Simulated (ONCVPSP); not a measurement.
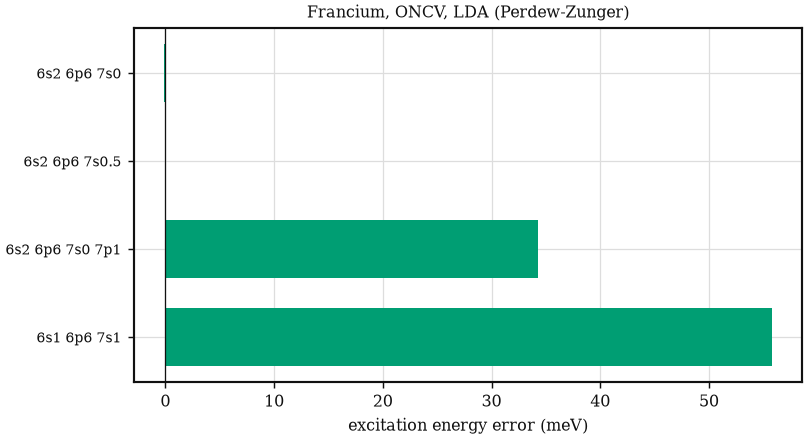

**Figure 1.** Errors, all-electron minus pseudo, of the energies of valence configurations relative to the unpolarised reference 6s2 6p6 7s1.

- Worst configuration: 6s1 6p6 7s1 (charge +1): the error is +56 meV on an all-electron energy of +33.59 eV relative to the reference, or 0.17 %.
- Configurations within 10 meV and within 50 meV: 2 and 3 of 4.
- Errors in meV: 6s2 6p6 7s0: -0.1; 6s2 6p6 7s0.5: -0.1; 6s2 6p6 7s0 7p1: +34; 6s1 6p6 7s1: +56.

## Pseudopotential generation for Fr

System: francium (Fr, Z = 87), core [Xe] 4f14 5d10, reference valence 6s2 6p6 7s1, valence charge 9.
Method: ONCV potential, LDA (Perdew-Zunger), scalar-relativistic, made with ONCVPSP 4.0.1.

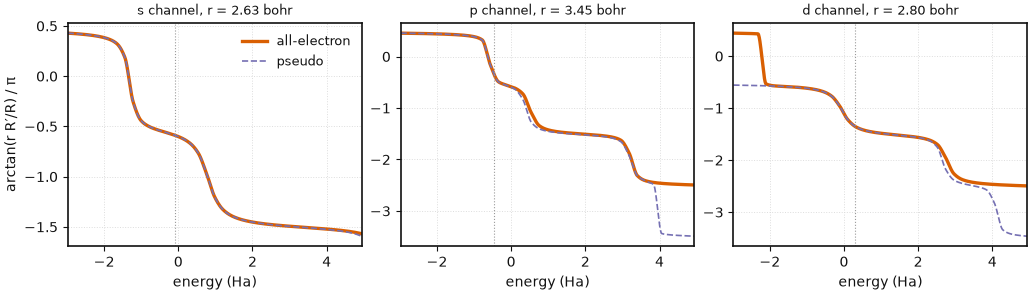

**Figure 2.** Unwrapped phase arctan(r R′/R) in units of π against energy, all-electron (solid) and pseudo (dashed); the pseudo phase is matched to the all-electron one at the reference energy. Here R(r) is the radial function. A near-vertical step is a level narrower than the spacing of the points behind the curves. The dotted line marks the reference energy of the channel. Not drawn: f: not judged.

- Range over which the phases agree within 0.05 rad: s: up to about 4.8 Ha; p: up to about 0.1 Ha; d: between about -2.1 and 2.4 Ha.
- Ghost states: Going away from the reference energies, the phases part by more than π/2 in: p at about 4.0 Ha (above its reference energy, pseudo phase lower, at the flagged ghost); d at about 4.1 Ha (above its reference energy, pseudo phase lower); d at about -2.2 Ha (below its reference energy, pseudo phase lower, at the 5d core level, which only the all-electron atom has). Such a step is either a state that only one of the two atoms has or an ordinary level shifted in energy. The separate test gives: no bound ghost flagged; GHOST(+) flagged for s at 5.9 eV, p at 104.9 eV.

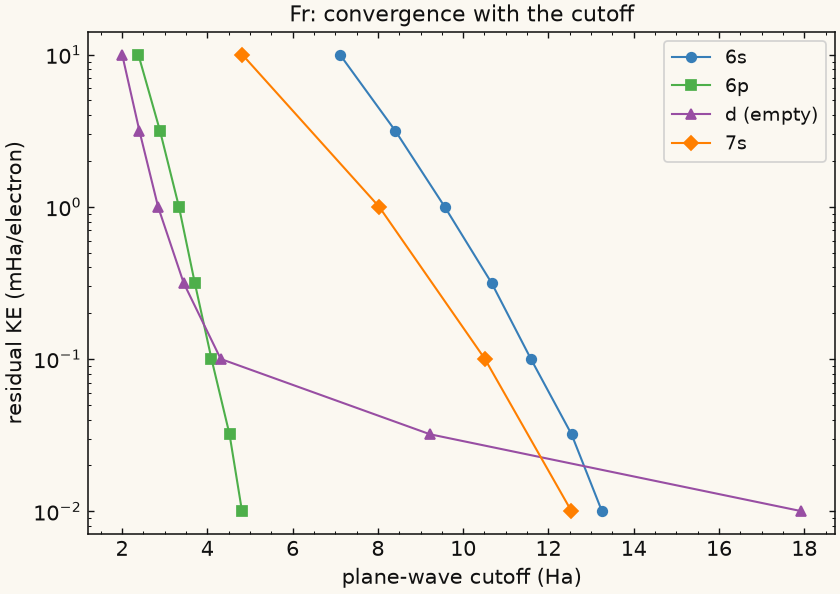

**Figure 3.** Residual kinetic energy of the pseudo-waves (the first of each channel, and further valence shells) beyond the plane-wave cutoff, as the generator prints it.

- Cutoffs for the occupied states: 9.6 Ha for 1 mHa and 12 Ha for 0.1 mHa per electron. The first is set by 6s.
- Hardest wave at 1 mHa per electron: 6s, with rc = 2.60 bohr and qcut = 5.8 1/bohr. The optimisation minimises, but can't always remove, the kinetic energy above qcut²/2 = 16.8 Ha, and a larger rc would as a rule soften the wave at some cost in transferability.
- Cutoffs for 1 mHa per electron: 6s: 9.6 Ha; 7s: 8.0 Ha; 6p: 3.3 Ha; d (empty): 2.8 Ha.

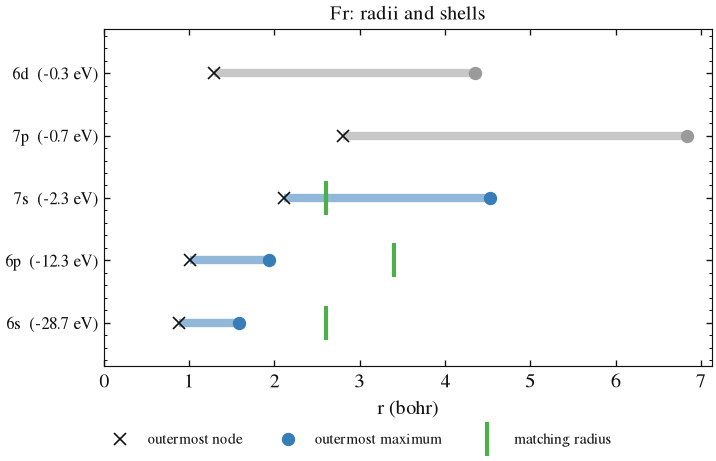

**Figure 4.** Outer shells of the all-electron reference atom: each bar runs from the outermost node (or the nucleus) to the outermost maximum of u(r); the tick is the radius chosen for the pseudo-wave. Shells without a tick have no pseudo-wave of their own. Levels, nodes and maxima are from ld1.x, scalar-relativistic.

- Radii against the shells: 6s: 2.60 bohr, outside the maximum; 6p: 3.40 bohr, outside the maximum; 7s: 2.60 bohr, between node and maximum.

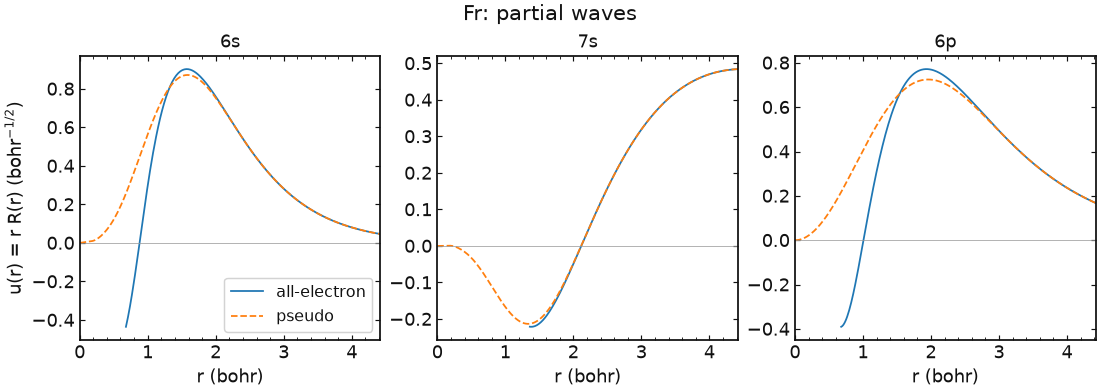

**Figure 5.** Partial waves u(r) = r R(r), all-electron (solid) and pseudo (dashed). The innermost oscillations of some all-electron curves aren't drawn. Reference configuration 6s2 6p6 7s1.

- Matching radii: 6s at 2.60 bohr; 7s at 2.60 bohr; 6p at 3.40 bohr. The curves merge smoothly, so the plot gives these only roughly.
- Nodes of the pseudo-waves: 6s has no node; 7s has a node at about 2.1 bohr; 6p has no node. A node in 7s is expected, since a lower shell of the same l is also in the valence and the two must stay orthogonal.
- Cutoffs needed: 9.6 Ha (loose) and 12 Ha (tight), as the cutoffs at which the residual kinetic energy of the hardest occupied pseudo-wave falls to 1 and 0.1 mHa per electron.

These pictures come from the run below.

## The input
```
# ATOM AND REFERENCE CONFIGURATION
# atsym  z   nc   nv     iexc    psfile
  Fr 87.00   13    3        3      upf
#
#   n    l    f
    1    0    2.00
    2    0    2.00
    2    1    6.00
    3    0    2.00
    3    1    6.00
    3    2   10.00
    4    0    2.00
    4    1    6.00
    4    2   10.00
    4    3   14.00
    5    0    2.00
    5    1    6.00
    5    2   10.00
    6    0    2.00
    6    1    6.00
    7    0    1.00
#
# PSEUDOPOTENTIAL AND OPTIMIZATION
# lmax
    2
#
#   l,   rc,      ep,       ncon, nbas, qcut
    0    2.60    0.00    4    7    5.80
    1    3.40    0.00    3    8    3.60
    2    2.75    0.30    4    7    3.20
#
# LOCAL POTENTIAL
# lloc, lpopt,  rc(5),   dvloc0
    4    5    1.85   -1.00
#
# VANDERBILT-KLEINMAN-BYLANDER PROJECTORs
# l, nproj, debl
    0    2    0.60
    1    2    3.90
    2    2    1.10
#
# MODEL CORE CHARGE
# icmod, fcfact, rcfact
    3    1.75    1.50
#
# LOG DERIVATIVE ANALYSIS
# epsh1, epsh2, depsh
   -3.00    5.00    0.02
#
# OUTPUT GRID
# rlmax, drl
    6.00    0.01
#
# TEST CONFIGURATIONS
# ncnf
    4
# nvcnf
#   n    l    f
    3
    6    0    2.00
    6    1    6.00
    7    0    0.00
#
    3
    6    0    2.00
    6    1    6.00
    7    0    0.50
#
    4
    6    0    2.00
    6    1    6.00
    7    0    0.00
    7    1    1.00
#
    3
    6    0    1.00
    6    1    6.00
    7    0    1.00
#
```

Command:
```bash
oncvpsp.x < Fr.dat > Fr.out
```

## Output (extracts)
```
ONCVPSP  (Optimized Norm-Conservinng Vanderbilt PSeudopotential)
scalar-relativistic version 4.0.1

#   n    l    f        energy (Ha)
    1    0    2.00    -3.7242928E+03
    2    0    2.00    -6.8135867E+02
    2    1    6.00    -5.7592552E+02
    3    0    2.00    -1.6805778E+02
    3    1    6.00    -1.3836123E+02
    3    2   10.00    -1.1039170E+02
    4    0    2.00    -4.0628317E+01
    4    1    6.00    -3.0910874E+01
    4    2   10.00    -2.0401661E+01
    4    3   14.00    -8.9851847E+00
    5    0    2.00    -8.1556173E+00
    5    1    6.00    -5.2758568E+00
    5    2   10.00    -2.1203419E+00
    6    0    2.00    -1.0545347E+00
    6    1    6.00    -4.5352822E-01
    7    0    1.00    -8.5859204E-02

Reference configufation results
  iterations    25
  all-electron total energy (Ha)   -2.42461059D+04

Begin loop to  construct optimized pseudo wave functions
and semi-local pseudopoentials for all angular momenta

Calculating optimized projector #   1

 for l=   0

    Fraction of norm inside rc  0.916506
    Optimizing pswf for qcut=   5.80 a_B^-1,  ecut=  16.80 Ha
    Residual kinetic energy error=  6.88D-08 Ha

    Energy error per electron        Cutoff
         Ha          eV             Ha
         0.01000     0.27211        7.11
         0.00100     0.02721        9.57
         0.00010     0.00272       11.59
         0.00001     0.00027       13.25

Calculating optimized projector #   2

 for l=   0

    Fraction of norm inside rc  0.042677
    Optimizing pswf for qcut=   5.80 a_B^-1,  ecut=  16.80 Ha
    Residual kinetic energy error=  9.85D-09 Ha

    Energy error per electron        Cutoff
         Ha          eV             Ha
         0.01000     0.27211        4.82
         0.00100     0.02721        8.03
         0.00010     0.00272       10.51
         0.00001     0.00027       12.54

   Wellstate for l =  1  n = 10
     eigenvalue =   3.4465
     asymptotic potential =   3.9465
     half-point radius =  5.4140

Calculating optimized projector #   1

 for l=   1

    Fraction of norm inside rc  0.911793
    Optimizing pswf for qcut=   3.60 a_B^-1,  ecut=   6.49 Ha
    Residual kinetic energy error=  7.59D-08 Ha

    Energy error per electron        Cutoff
         Ha          eV             Ha
         0.01000     0.27211        2.38
         0.00100     0.02721        3.33
         0.00010     0.00272        4.10
         0.00001     0.00027        4.81

Calculating optimized projector #   2

 for l=   1

    Fraction of norm inside rc  0.189158
    Optimizing pswf for qcut=   3.60 a_B^-1,  ecut=   6.49 Ha
    Residual kinetic energy error=  4.30D-03 Ha

    Energy error per electron        Cutoff
         Ha          eV             Ha
         0.01000     0.27211        5.76
         0.00100     0.02721       10.90
         0.00010     0.00272       27.23
         0.00001     0.00027       57.02

   Wellstate for l =  2  n =  7
     eigenvalue =   0.3000
     asymptotic potential =   0.8000
     half-point radius =  8.6998

   Wellstate for l =  2  n =  8
     eigenvalue =   1.4000
     asymptotic potential =   1.9000
     half-point radius =  5.7062

Calculating optimized projector #   1

 for l=   2

    Fraction of norm inside rc  0.182123
    Optimizing pswf for qcut=   3.20 a_B^-1,  ecut=   5.12 Ha
    Residual kinetic energy error=  7.16D-05 Ha

    Energy error per electron        Cutoff
         Ha          eV             Ha
         0.01000     0.27211        2.00
         0.00100     0.02721        2.85
         0.00010     0.00272        4.31
         0.00001     0.00027       17.93

Calculating optimized projector #   2

 for l=   2

    Fraction of norm inside rc  0.158579
    Optimizing pswf for qcut=   3.20 a_B^-1,  ecut=   5.12 Ha
    Residual kinetic energy error=  3.18D-04 Ha

    Energy error per electron        Cutoff
         Ha          eV             Ha
         0.01000     0.27211        3.12
         0.00100     0.02721        4.07
         0.00010     0.00272       11.72
         0.00001     0.00027       29.36

Construct Vanderbilt / Kleinmman-Bylander projectors

B matrix Hermiticity error, ll=   0
   1   2    5.5444E-05

  Orthonormal projector coefficients  6.4850E+00  7.4245E-01

B matrix Hermiticity error, ll=   1
   1   2   -2.5301E-04

  Orthonormal projector coefficients  4.8270E+00  1.0768E+00

B matrix Hermiticity error, ll=   2
   1   2    4.6912E-05

  Orthonormal projector coefficients  3.1321E+00  3.4544E-01

Model core correction analysis
  based on d2Exc/dn_idn_j

d2excae - all-electron derivatives

   -1.986195D-02   -1.591235D-02   -1.434603D-03
   -1.591263D-02   -1.762503D-02   -3.998585D-03
   -1.434396D-03   -3.996254D-03   -2.792355D-02

d2excps - pseudofunction derivatives with no core correction

   -3.312098D-02   -2.351121D-02   -2.311777D-03
   -2.351244D-02   -2.117148D-02   -4.523164D-03
   -2.311840D-03   -4.520918D-03   -2.799380D-02

rms 2nd derivative error    5.830702E-03

rmatch, rhocmatch    1.5277    1.7780

Teter function model core charge with specified parameters

d2excps - pseudofunction derivatives with core correction

   -2.585199D-02   -1.907398D-02   -1.867754D-03
   -1.907457D-02   -1.821638D-02   -4.263339D-03
   -1.867948D-03   -4.261192D-03   -2.795470D-02

rms 2nd derivative error    2.510883E-03

Pseudoatom total energy  -19.726656

Diagnostic tests using Vanderbilt-Kleinman-Bylander pseudopotentials
  1 or more projectors used as specified by nproj input data

   l    rcore       rmatch      e in        delta e   norm test  slope test

   0   2.6016854   2.6806782  -1.0545347  -0.0000003   1.0000962   1.0000946
   0   2.6016854   2.6806782  -0.0858592   0.0000005   1.0000182   1.0000191

   1   3.4053669   3.5087612  -0.4535282   0.0000015   1.0000135   1.0000170
   1   3.4053669   3.5087612   3.4464718  -0.0003342   1.0003160   1.0003160

   2   2.7620694   2.8459318   0.3000000   0.0000021   1.0000724   1.0000724
   2   2.7620694   2.8459318   1.4000000   0.0000011   1.0002049   1.0002049

 Testing for bound ghosts
   n   l    E NL Schr. Eq   E Basis Diag.   E Cutoff

   1   0       -1.054535       -1.054531     28.07
   2   0       -0.085859       -0.053739     28.07

   2   1       -0.453527       -0.453526     26.22

   3   2       -0.011566        0.016156     33.81

 Testing for highly-localized positive-energy ghosts
       l    <radius>/rc     E Basis Diag.   E Cutoff

       0        0.174864        0.217574     28.07  WARNING - GHOST(+)

       1        0.398187        3.855484     26.22  WARNING - GHOST(+)

Test configuration 0

   n   l     f        eae           eps        diff
   1   0  2.0000-3724.29280791
   2   0  2.0000 -681.35866943
   2   1  6.0000 -575.92552189
   3   0  2.0000 -168.05777658
   3   1  6.0000 -138.36122709
   3   2 10.0000 -110.39169517
   4   0  2.0000  -40.62831696
   4   1  6.0000  -30.91087407
   4   2 10.0000  -20.40166094
   4   3 14.0000   -8.98518474
   5   0  2.0000   -8.15561734
   5   1  6.0000   -5.27585684
   5   2 10.0000   -2.12034186
   6   0  2.0000   -1.05453471   -1.05453497   -2.63D-07
   6   1  6.0000   -0.45352822   -0.45352671    1.51D-06
   7   0  1.0000   -0.08585920   -0.08585868    5.20D-07

    Total energies and differences
      AE_ref= -2.42461059D+04  AE_tst= -2.42461059D+04  dif=  0.00D+00
      PS_ref= -1.97266564D+01  PS_tst= -1.97266564D+01  dif= -7.11D-15
      PSP excitation error=  7.11D-15

Test configuration 1

   n   l     f        eae           eps        diff
   1   0  2.0000-3724.49074712
   2   0  2.0000 -681.55657537
   2   1  6.0000 -576.12340655
   3   0  2.0000 -168.25571046
   3   1  6.0000 -138.55915650
   3   2 10.0000 -110.58962634
   4   0  2.0000  -40.82622178
   4   1  6.0000  -31.10876881
   4   2 10.0000  -20.59954746
   4   3 14.0000   -9.18306759
   5   0  2.0000   -8.35331579
   5   1  6.0000   -5.47347231
   5   2 10.0000   -2.31778238
   6   0  2.0000   -1.25123313   -1.25075193    4.81D-04
   6   1  6.0000   -0.64718934   -0.64688962    3.00D-04

    Total energies and differences
      AE_ref= -2.42461059D+04  AE_tst= -2.42459518D+04  dif=  1.54D-01
      PS_ref= -1.97266564D+01  PS_tst= -1.95725503D+01  dif=  1.54D-01
      PSP excitation error= -3.25D-06

Test configuration 2

   n   l     f        eae           eps        diff
   1   0  2.0000-3724.38613234
   2   0  2.0000 -681.45198205
   2   1  6.0000 -576.01882636
   3   0  2.0000 -168.15110049
   3   1  6.0000 -138.45454931
   3   2 10.0000 -110.48501799
   4   0  2.0000  -40.72163063
   4   1  6.0000  -31.00418402
   4   2 10.0000  -20.49496786
   4   3 14.0000   -9.07849033
   5   0  2.0000   -8.24885473
   5   1  6.0000   -5.36906317
   5   2 10.0000   -2.21348205
   6   0  2.0000   -1.14740247   -1.14722662    1.76D-04
   6   1  6.0000   -0.54526361   -0.54515497    1.09D-04
   7   0  0.5000   -0.15414696   -0.15414486    2.10D-06

    Total energies and differences
      AE_ref= -2.42461059D+04  AE_tst= -2.42460461D+04  dif=  5.98D-02
      PS_ref= -1.97266564D+01  PS_tst= -1.96668453D+01  dif=  5.98D-02
      PSP excitation error= -2.06D-06

Test configuration 3

   n   l     f        eae           eps        diff
   1   0  2.0000-3724.34803993
   2   0  2.0000 -681.41393741
   2   1  6.0000 -575.98076308
   3   0  2.0000 -168.11311298
   3   1  6.0000 -138.41655912
   3   2 10.0000 -110.44702797
   4   0  2.0000  -40.68366188
   4   1  6.0000  -30.96621391
   4   2 10.0000  -20.45699730
   4   3 14.0000   -9.04052139
   5   0  2.0000   -8.21086879
   5   1  6.0000   -5.33106114
   5   2 10.0000   -2.17545500
   6   0  2.0000   -1.10938343   -1.10578274    3.60D-03
   6   1  6.0000   -0.50643474   -0.50325427    3.18D-03
   7   1  1.0000   -0.04778987   -0.04805722   -2.67D-04

    Total energies and differences
      AE_ref= -2.42461059D+04  AE_tst= -2.42460423D+04  dif=  6.36D-02
      PS_ref= -1.97266564D+01  PS_tst= -1.96642955D+01  dif=  6.24D-02
      PSP excitation error=  1.26D-03

Test configuration 4

   n   l     f        eae           eps        diff
   1   0  2.0000-3724.72108288
   2   0  2.0000 -681.78429034
   2   1  6.0000 -576.35104706
   3   0  2.0000 -168.48312809
   3   1  6.0000 -138.78653608
   3   2 10.0000 -110.81694543
   4   0  2.0000  -41.05284405
   4   1  6.0000  -31.33520420
   4   2 10.0000  -20.82578553
   4   3 14.0000   -9.40918022
   5   0  2.0000   -8.57535430
   5   1  6.0000   -5.69358055
   5   2 10.0000   -2.53156765
   6   0  1.0000   -1.42276106   -1.41746277    5.30D-03
   6   1  6.0000   -0.78755396   -0.78690794    6.46D-04
   7   0  1.0000   -0.28684479   -0.28621181    6.33D-04

    Total energies and differences
      AE_ref= -2.42461059D+04  AE_tst= -2.42448716D+04  dif=  1.23D+00
      PS_ref= -1.97266564D+01  PS_tst= -1.84944377D+01  dif=  1.23D+00
      PSP excitation error=  2.05D-03
```

## Key numbers

- outcome: generated
- cutoffs needed: 9.6 Ha and 12 Ha (the cutoffs at which the residual kinetic energy of the hardest occupied pseudo-wave falls to 1 and 0.1 mHa per electron)
- ghost test: no bound ghost flagged; GHOST(+) flagged for s at 5.9 eV, p at 104.9 eV
- largest excitation error: +56 meV (all-electron minus pseudo) for 6s1 6p6 7s1, out of 4 test configurations
- rms error of d²Exc/dni dnj: 5.83 mHa without and 2.51 mHa with the model core
- range over which the phases arctan(r R′/R) at the test radius agree within 0.05 rad (a looser test near the poles than one of phase shifts): s: up to about 4.8 Ha; p: up to about 0.1 Ha; d: between about -2.1 and 2.4 Ha; f: not judged, local potential alone
- hardware: 1 CPU thread, shared host
- wall time: 4.1 s
